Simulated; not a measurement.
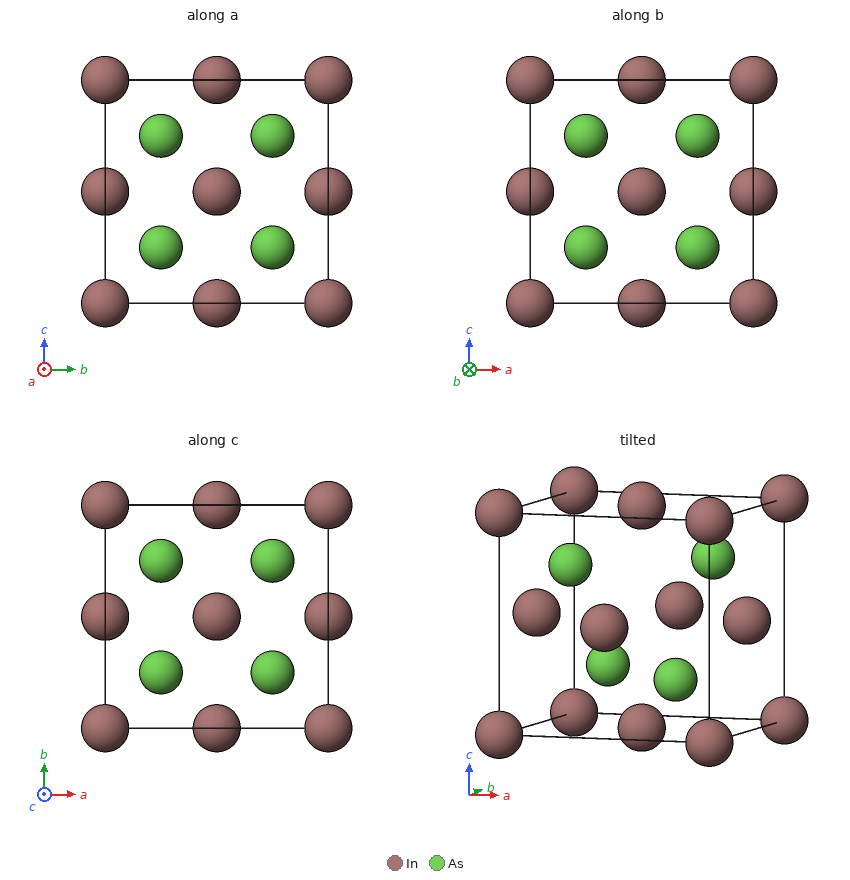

View along the a axis, along the b axis, along the c axis and slightly off an axis, drawn as a spheres-only model. Thin lines show the conventional unit cell, with boundary atoms drawn in all their periodic places.

Lattice parameters: a = 6.1092 Å, b = 6.1092 Å, c = 6.1092 Å, α = 90.000°, β = 90.000°, γ = 90.000°.

**Record the structure as a CIF in P1 with every atom of the cell.**

```cif
data_structure
_symmetry_space_group_name_H-M 'P 1'
_symmetry_Int_Tables_number 1
_cell_length_a 6.1092
_cell_length_b 6.1092
_cell_length_c 6.1092
_cell_angle_alpha 90.000
_cell_angle_beta 90.000
_cell_angle_gamma 90.000
_cell_volume 228.01
loop_
_atom_site_label
_atom_site_type_symbol
_atom_site_fract_x
_atom_site_fract_y
_atom_site_fract_z
_atom_site_occupancy
In1 In 0.0000 0.0000 0.0000 1
As1 As 0.2500 0.2500 0.7500 1
In2 In 0.0000 0.5000 0.5000 1
As2 As 0.2500 0.7500 0.2500 1
In3 In 0.5000 0.0000 0.5000 1
As3 As 0.7500 0.2500 0.2500 1
In4 In 0.5000 0.5000 0.0000 1
As4 As 0.7500 0.7500 0.7500 1
```

Origin of the cell: a structure type filled with these elements by a generator (whether the compound takes this form wasn't checked). Earlier steps of the study may have refined or changed the cell and positions. It was the input of a calculation with the program.
